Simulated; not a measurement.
## Elastic response of random fluorite-type alloy of CaF2 and CdF2 (96 atoms)

Aim: relax random fluorite-type alloy of CaF2 and CdF2 (96 atoms), then change its volume and shape to read moduli from the stress.

Calculated with an electronic-structure code; Kohn-Sham DFT, PBE, PAW (set soft_2), plane waves.

### Step 1. Starting point

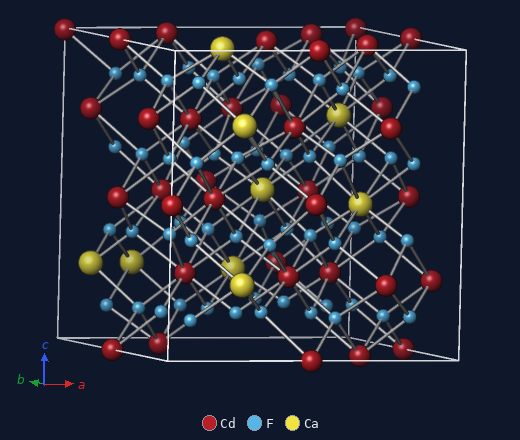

The starting structure, seen slightly off an axis (cadmium red, fluorine blue, calcium yellow). Some periodic images of atoms are drawn too.

The cell holds 96 atoms: 24 Cd, 64 F and 8 Ca. Cell: a = 10.816 Å, b = 10.816 Å, c = 10.816 Å, α = 90.0°, β = 90.0°, γ = 90.0°. It derives from CaF2 (fluorite-type) and CdF2, repeated 2×2×2. Fluorite-type CaF2, 2 x 2 x 2 conventional cells, 24 of 32 Ca sites given to Cd at random (x = 0.750), lattice by Vegard's rule (a = 5.408 Å); every coordinate displaced by a Gaussian of 0.09 Å.

Limits known from the start: The Brillouin zone is sampled at Γ only.

### Step 2. Single point at the start

A single point comes first, to see the forces before anything moves.

input.yaml

```yaml
crystal:
  lattice:
    - [10.8164, 0.0, 0.0]
    - [0.0, 10.8164, 0.0]
    - [0.0, 0.0, 10.8164]
  atoms:
    - { symbol: Cd, position: [0.99781, 0.99575, 0.99431] }
    - { symbol: F, position: [0.12146, 0.12203, 0.12146] }
    - { symbol: F, position: [0.36886, 0.37628, 0.37203] }
    - { symbol: Cd, position: [0.991, 0.24028, 0.2387] }
    - { symbol: F, position: [0.14029, 0.37776, 0.38032] }
    - { symbol: F, position: [0.36467, 0.1243, 0.14684] }
    - { symbol: Ca, position: [0.25046, 0.00272, 0.24391] }
    - { symbol: F, position: [0.39051, 0.12813, 0.36239] }
    - { symbol: F, position: [0.12029, 0.38626, 0.12994] }
    - { symbol: Ca, position: [0.25603, 0.24724, 0.98734] }
    - { symbol: F, position: [0.36763, 0.3602, 0.12773] }
    - { symbol: F, position: [0.11476, 0.11483, 0.37955] }
    - { symbol: Cd, position: [0.00581, 0.01062, 0.50084] }
    - { symbol: F, position: [0.1319, 0.12792, 0.6275] }
    - { symbol: F, position: [0.36176, 0.36514, 0.88163] }
    - { symbol: Cd, position: [0.00693, 0.24076, 0.76368] }
    - { symbol: F, position: [0.11569, 0.36644, 0.87479] }
    - { symbol: F, position: [0.37134, 0.11469, 0.62486] }
    - { symbol: Ca, position: [0.24949, 0.01211, 0.75579] }
    - { symbol: F, position: [0.37979, 0.11983, 0.87975] }
    - { symbol: F, position: [0.13233, 0.37534, 0.62427] }
    - { symbol: Cd, position: [0.24364, 0.25468, 0.50406] }
    - { symbol: F, position: [0.36786, 0.37836, 0.62572] }
    - { symbol: F, position: [0.12787, 0.11566, 0.8875] }
    - { symbol: Cd, position: [0.99983, 0.50108, 0.99977] }
    - { symbol: F, position: [0.13432, 0.62657, 0.12432] }
    - { symbol: F, position: [0.36595, 0.87569, 0.38028] }
    - { symbol: Ca, position: [0.00977, 0.74145, 0.26116] }
    - { symbol: F, position: [0.12275, 0.87317, 0.35758] }
    - { symbol: F, position: [0.36541, 0.61158, 0.12313] }
    - { symbol: Cd, position: [0.24466, 0.50504, 0.24591] }
    - { symbol: F, position: [0.36748, 0.62881, 0.37721] }
    - { symbol: F, position: [0.12422, 0.8894, 0.11371] }
    - { symbol: Cd, position: [0.25775, 0.75701, 0.99985] }
    - { symbol: F, position: [0.36841, 0.86651, 0.11465] }
    - { symbol: F, position: [0.11481, 0.64805, 0.36892] }
    - { symbol: Cd, position: [0.00285, 0.49249, 0.49121] }
    - { symbol: F, position: [0.13212, 0.62356, 0.61962] }
    - { symbol: F, position: [0.37563, 0.85945, 0.88019] }
    - { symbol: Cd, position: [0.99786, 0.74318, 0.75961] }
    - { symbol: F, position: [0.13084, 0.87738, 0.86085] }
    - { symbol: F, position: [0.38587, 0.63726, 0.61777] }
    - { symbol: Cd, position: [0.24977, 0.50075, 0.74192] }
    - { symbol: F, position: [0.37553, 0.63617, 0.87016] }
    - { symbol: F, position: [0.13798, 0.88342, 0.62395] }
    - { symbol: Cd, position: [0.25379, 0.75576, 0.49458] }
    - { symbol: F, position: [0.37228, 0.88189, 0.63628] }
    - { symbol: F, position: [0.11463, 0.61298, 0.87494] }
    - { symbol: Cd, position: [0.49669, 0.00662, 0.99868] }
    - { symbol: F, position: [0.62034, 0.12589, 0.1276] }
    - { symbol: F, position: [0.87139, 0.39799, 0.36865] }
    - { symbol: Cd, position: [0.49964, 0.24054, 0.25281] }
    - { symbol: F, position: [0.62086, 0.36881, 0.37544] }
    - { symbol: F, position: [0.87636, 0.12554, 0.13099] }
    - { symbol: Cd, position: [0.74385, 0.99807, 0.24207] }
    - { symbol: F, position: [0.86017, 0.12213, 0.37716] }
    - { symbol: F, position: [0.63183, 0.37303, 0.12573] }
    - { symbol: Cd, position: [0.74971, 0.23647, 0.99845] }
    - { symbol: F, position: [0.87485, 0.36171, 0.11662] }
    - { symbol: F, position: [0.6123, 0.12312, 0.36809] }
    - { symbol: Cd, position: [0.49615, 0.9981, 0.50352] }
    - { symbol: F, position: [0.61595, 0.10329, 0.63744] }
    - { symbol: F, position: [0.87812, 0.3611, 0.89021] }
    - { symbol: Cd, position: [0.50778, 0.2395, 0.73407] }
    - { symbol: F, position: [0.63766, 0.36716, 0.87618] }
    - { symbol: F, position: [0.87736, 0.12511, 0.62401] }
    - { symbol: Cd, position: [0.747, 0.99729, 0.74833] }
    - { symbol: F, position: [0.87415, 0.13205, 0.87107] }
    - { symbol: F, position: [0.61036, 0.36488, 0.63059] }
    - { symbol: Ca, position: [0.74846, 0.26029, 0.4844] }
    - { symbol: F, position: [0.88721, 0.35919, 0.62495] }
    - { symbol: F, position: [0.62557, 0.12223, 0.86552] }
    - { symbol: Cd, position: [0.50325, 0.5006, 0.99201] }
    - { symbol: F, position: [0.62597, 0.60867, 0.14395] }
    - { symbol: F, position: [0.86585, 0.86129, 0.37675] }
    - { symbol: Ca, position: [0.50158, 0.74964, 0.24234] }
    - { symbol: F, position: [0.64171, 0.88366, 0.38461] }
    - { symbol: F, position: [0.86687, 0.62231, 0.13269] }
    [... 12 atom lines left out ...]
    - { symbol: Ca, position: [0.7595, 0.50502, 0.75306] }
    - { symbol: F, position: [0.8693, 0.62684, 0.88036] }
    - { symbol: F, position: [0.62566, 0.88564, 0.61242] }
    - { symbol: Cd, position: [0.75458, 0.7508, 0.49057] }
    - { symbol: F, position: [0.87035, 0.87527, 0.62238] }
    - { symbol: F, position: [0.62963, 0.61922, 0.87473] }
kpoints:
  mp_grid: { grid: [1, 1, 1] }
hamiltonian:
  xc: pbe
scf:
  occupations: { method: fermi_dirac, width: 0.025 }
output:
  forces: true
```

Started as:

```
dft run input.yaml --threads 4 --pin off --max-ram 8192MiB --backend cpu --events-out ev --progress --plain --runs-dir out
```

Numbers of over 12 decimals in the logs are rounded to 6 here.

Log:

```text
[...]
Pseudopotentials: kind: paw
Pseudopotential: Cd, paw, valence charge 20, recommended cutoff 420 eV (normal), Cd.paw
Pseudopotential: F, paw, valence charge 7, recommended cutoff 420 eV (normal), F.paw
Pseudopotential: Ca, paw, valence charge 10, recommended cutoff 420 eV (normal), Ca.paw
[... 5 lines on functional and potentials left out ...]
Crystal: 96 atoms, lattice volume = 1265.459 Å³
Basis set: ecut = 420 eV, 24837 PW (Γ), exchange–correlation on 150×150×150 points (8 copies of the dense FFT grid, shifted against one another)
Bands: 600, of which v1, the nominal top of the filled ones, is band 504 counted from 1 (503 counted from 0)
Symmetry: 1 space group operations
Space group: P1 (ITA 1), of the structure as read, at distance tolerance 1.1e-4 Å
k-points: 1
[... 7 lines on functional and potentials left out ...]
Initial density: superposition of atomic densities (neutral atoms: chi_scale 0, normalization atom), corrected by the library's trained network
Initial wavefunctions: pseudopotential atomic-orbital guess
[...]
SCF iter   1: F=—  HF=-264441.154051 eV  |F-HF|=—  |Δ(HF+E_count)|=         —  Δρ=1.45e-3  dr2=2.43e-2  ethr=1.77e-3  ⟨swp⟩=6.0  Hψ=2199  notcnv=0  defer=59
preconditioner: auto → Resta (q_TF=auto, 2.627 Å⁻¹)  ε∞=4.6  [insulator: Δε(μ)=2.822 eV  Ē_g=15.595 eV  σ=0.025 eV  W_gap=1.00  n_scr=388 (ndim 8)  ℏωp=29.5 eV  f_vac=0.136  D(μ)=0.00/eV (n_scr^D=0)  ε∞_Penn≈4.6]
SCF iter   2: F=—  HF=-264441.159848 eV  |F-HF|=—  |Δ(HF+E_count)|=   5.80e-3  Δρ=6.73e-4  dr2=7.09e-3  ethr=2.42e-6  ⟨swp⟩=2.0  Hψ=1090  notcnv=0  defer=91
SCF iter   3: F=—  HF=-264441.161391 eV  |F-HF|=—  |Δ(HF+E_count)|=   1.54e-3  Δρ=3.07e-4  dr2=2.22e-3  ethr=7.04e-7  ⟨swp⟩=2.0  Hψ=706  notcnv=0  defer=75
automatic band count: iteration 3 solves 584 bands in place of 600: the levels show a gap, and the empty bands left out lie too high to hold charge; the band table lists the bands solved (type scf.n_extra_bands for more)
SCF iter   4: F=—  HF=-264441.161015 eV  |F-HF|=—  |Δ(HF+E_count)|=   3.76e-4  Δρ=9.86e-5  dr2=1.79e-4  ethr=2.21e-7  ⟨swp⟩=2.0  Hψ=899  notcnv=0  defer=75
SCF iter   5: F=—  HF=-264441.161114 eV  |F-HF|=—  |Δ(HF+E_count)|=   9.88e-5  Δρ=6.20e-5  dr2=3.41e-5  ethr=1.78e-8  ⟨swp⟩=2.0  Hψ=903  notcnv=0  defer=75
SCF iter   6: F=—  HF=-264441.157004 eV  |F-HF|=—  |Δ(HF+E_count)|=   4.11e-3  Δρ=2.44e-5  dr2=5.93e-6  ethr=3.38e-9  ⟨swp⟩=2.0  Hψ=920  notcnv=0  defer=75
SCF iter   7: F=—  HF=-264441.157007 eV  |F-HF|=—  |Δ(HF+E_count)|=   2.73e-6  Δρ=8.69e-6  dr2=8.25e-7  ethr=5.88e-10  ⟨swp⟩=2.0  Hψ=920  notcnv=0  defer=75
SCF iter   8: F=—  HF=-264441.157008 eV  |F-HF|=—  |Δ(HF+E_count)|=   9.95e-7  Δρ=4.47e-6  dr2=1.81e-7  ethr=8.19e-11  ⟨swp⟩=2.0  Hψ=990  notcnv=0  defer=75
SCF iter   9: F=-264441.157008 eV  HF=-264441.157008 eV  |F-HF|=6.46e-9  |Δ(HF+E_count)|=   7.19e-8  Δρ=1.94e-6  dr2=3.17e-8  ethr=9.92e-12  ⟨swp⟩=3.0  Hψ=1492  notcnv=0
SCF 1 converged in 9 iterations: F = -264441.157008 eV  dr2 = 3.17e-8
[...]
SCF converged after 9 iterations
Free energy (F): -264441.157008 eV
Harris-Foulkes:  -264441.157008 eV  (|F-HF|=6.46e-9)
Internal energy: -264441.157008 eV  (E = F + TS)
E sigma→0 (E₀):  -264441.157008 eV
Fermi energy:    7.899234 eV
--- Per-component energies (eV) ---
[...]
Σ components = -264441.157008   (vs F -264441.157008, Δ=0.00e0)
--- Forces (eV/Å), atoms counted from 1 ---
  atom   1  Cd    -0.06532994    -0.03516896     0.29603007
  atom   2  F      0.05319403     0.61421097     0.23387535
  atom   3  F      0.47893950     0.04950290     0.52849362
  atom   4  Cd     0.96895879     0.92182319     0.69224802
[...]
atom  96  F     -0.41036261     0.24146958    -0.03245351
  max |Σ_I F_I| component: 7.78e-5 eV/Å
```

It took 24 s on 4 threads of Arm Neoverse V1, shared host; peak memory 2.1 GiB.

Reading the cycles: dr2 is the Hartree energy of the density residual (eV), the measure of convergence; HF is the Harris–Foulkes estimate of the energy, which meets the free energy F at convergence.

The r.m.s. force at the start is 0.86 eV/Å.

### Step 3. Cell and atoms relaxed

Cell and atoms are freed together, to release stress as well as forces.

input.yaml

```yaml
crystal:
  lattice:
    - [10.8164, 0.0, 0.0]
    - [0.0, 10.8164, 0.0]
    - [0.0, 0.0, 10.8164]
  atoms:
    [... the 96 atom lines of step 2 ...]
kpoints:
  mp_grid: { grid: [1, 1, 1] }
hamiltonian:
  xc: pbe
scf:
  occupations: { method: fermi_dirac, width: 0.025 }
output:
  forces: true
relax:
  f_tol: 0.05
  max_steps: 150
  cell: {}
```

Log:

```text
[...]
Crystal: 96 atoms, lattice volume = 1265.459 Å³
Basis set: ecut = 420 eV, 24837 PW (Γ), exchange–correlation on 150×150×150 points (8 copies of the dense FFT grid, shifted against one another)
Bands: 605, of which v1, the nominal top of the filled ones, is band 504 counted from 1 (503 counted from 0)
Symmetry: 1 space group operations
[...]
k-points: 1
[...]
SCF iter   1: F=—  HF=-264441.154415 eV  |F-HF|=—  |Δ(HF+E_count)|=         —  Δρ=1.45e-3  dr2=2.44e-2  ethr=1.77e-3  ⟨swp⟩=6.0  Hψ=2231  notcnv=0  defer=61
[...]
SCF iter   8: F=—  HF=-264441.157008 eV  |F-HF|=—  |Δ(HF+E_count)|=   9.90e-7  Δρ=4.48e-6  dr2=1.81e-7  ethr=7.99e-11  ⟨swp⟩=2.0  Hψ=990  notcnv=0  defer=96
SCF iter   9: F=-264441.157008 eV  HF=-264441.157008 eV  |F-HF|=7.10e-9  |Δ(HF+E_count)|=   7.03e-8  Δρ=1.91e-6  dr2=3.08e-8  ethr=9.92e-12  ⟨swp⟩=3.0  Hψ=1513  notcnv=0
SCF 1 converged in 9 iterations: F = -264441.157008 eV  dr2 = 3.08e-8
[...]
relax step   1: F+E_penalty+E_count = -264441.15700768 eV  Δ(F+E_penalty+E_count) = +0.000e0 eV  max|allowed force component| = 2.923e0 eV/Å  Δτ_max = 0.0000 Å  P = +7.813 GPa  Ω = 1265.459 Å³  (9 SCF iters, dr2 threshold 1.00e-7 eV, accepted)
[...]
relax step   2: F+E_penalty+E_count = -264448.21428043 eV  Δ(F+E_penalty+E_count) = -7.057e0 eV  max|allowed force component| = 1.401e0 eV/Å  Δτ_max = 0.1949 Å  P = +1.136 GPa  Ω = 1318.261 Å³  energy of the carried Pulay correction = -1.959e-1 eV  (8 SCF iters, dr2 threshold 9.60e-6 eV, accepted)
[...]
relax step   3: F+E_penalty+E_count = -264449.94991691 eV  Δ(F+E_penalty+E_count) = -1.736e0 eV  max|allowed force component| = 4.000e-2 eV/Å  Δτ_max = 0.1825 Å  P = +0.154 GPa  Ω = 1317.044 Å³  energy of the carried Pulay correction = -1.915e-1 eV  (8 SCF iters, dr2 threshold 9.60e-6 eV, accepted)
[...]
relax step   4: F+E_penalty+E_count = -264449.94916388 eV  Δ(F+E_penalty+E_count) = +7.530e-4 eV  max|allowed force component| = 3.945e-3 eV/Å  Δτ_max = 0.0210 Å  P = +0.004 GPa  Ω = 1318.899 Å³  energy of the carried Pulay correction = -1.982e-1 eV  (8 SCF iters, dr2 threshold 1.05e-7 eV, accepted)
relax step   5: F+E_penalty+E_count = -264450.17016724 eV  Δ(F+E_penalty+E_count) = -2.210e-1 eV  max|allowed force component| = 3.981e-3 eV/Å  Δτ_max = 0.0000 Å  P = +0.374 GPa  Ω = 1318.899 Å³  stress off target by 3.77e-1 GPa  SCF on the basis re-selected at this cell (its energy is not comparable with the rows above)  (8 SCF iters)
[...]
relax step   6: F+E_penalty+E_count = -264450.15669926 eV  Δ(F+E_penalty+E_count) = +1.347e-2 eV  max|allowed force component| = 2.132e-3 eV/Å  Δτ_max = 0.0039 Å  P = +0.028 GPa  Ω = 1323.784 Å³  energy of the carried Pulay correction = -1.972e-2 eV  (7 SCF iters, dr2 threshold 3.55e-7 eV, accepted)
[...]
relax step   7: F+E_penalty+E_count = -264450.16750747 eV  Δ(F+E_penalty+E_count) = -1.081e-2 eV  max|allowed force component| = 2.132e-3 eV/Å  Δτ_max = 0.0000 Å  P = +0.038 GPa  Ω = 1323.784 Å³  stress off target by 3.91e-2 GPa  SCF on the basis re-selected at this cell (its energy is not comparable with the rows above)  (6 SCF iters)
[...]
SCF converged after 6 iterations
Free energy (F): -264450.167507 eV
[...]
Internal energy: -264450.167507 eV  (E = F + TS)
E sigma→0 (E₀):  -264450.167507 eV
Fermi energy:    6.823873 eV
[...]
Σ components = -264450.167507   (vs F -264450.167507, Δ=0.00e0)
--- Forces (eV/Å), atoms counted from 1 ---
  atom   1  Cd    -0.00066213     0.00020296     0.00012318
  atom   2  F     -0.00091611    -0.00025022    -0.00060831
  atom   3  F     -0.00044511    -0.00092984    -0.00002399
  atom   4  Cd     0.00021173     0.00046929    -0.00031215
[...]
atom  96  F      0.00036992     0.00055853     0.00020291
  max |Σ_I F_I| component: 1.65e-6 eV/Å
--- Stress (GPa, compression-positive) ---
        0.038116       0.000628      -0.000248
        0.000628       0.036805      -0.000602
       -0.000248      -0.000602       0.038778
  P = ⅓ Tr σ = 0.0379 GPa (0.379 kbar)
--- Relaxed structure (5 steps of the walk, 5 accepted, 2 SCFs on fresh bases) ---
  F+E_penalty+E_count = -264450.16750747 eV   max|allowed force component| = 2.132e-3 eV/Å   (the final SCF, on the basis selected at the relaxed cell)
  cell:  # Å, volume = 1323.7838 Å³
    - [10.980194, 0.000939581, -0.000871372]
    - [0.000939581, 10.980030, 6.929706911626781e-5]
    - [-0.000871372, 6.929706911626781e-5, 10.980030]
  atoms:
    - { symbol: Cd, position: [0.998935, 0.998573, 0.999393] }
    - { symbol: F, position: [0.124650, 0.124040, 0.125049] }
    - { symbol: F, position: [0.374646, 0.373956, 0.374647] }
    - { symbol: Cd, position: [0.999446, 0.248865, 0.249645] }
[...]
- { symbol: F, position: [0.624374, 0.623355, 0.874596] }
```

It took 2.8 min on 4 threads; peak memory 2.2 GiB; 11 min of CPU time.

The relaxation converged after 5 steps, with a largest force component of 0.0021 eV/Å.

[end of part 1 of 3]

[Logs are printed without paths, hosts, clocks, repeated set-up lines and the standing remarks that a program may print on its own settings, such as how far it seeks lower states.]

[Hosts, paths, dates, database ids (printed as entryN), source tags and the programs' standing remarks are cut or masked in the printed files.]
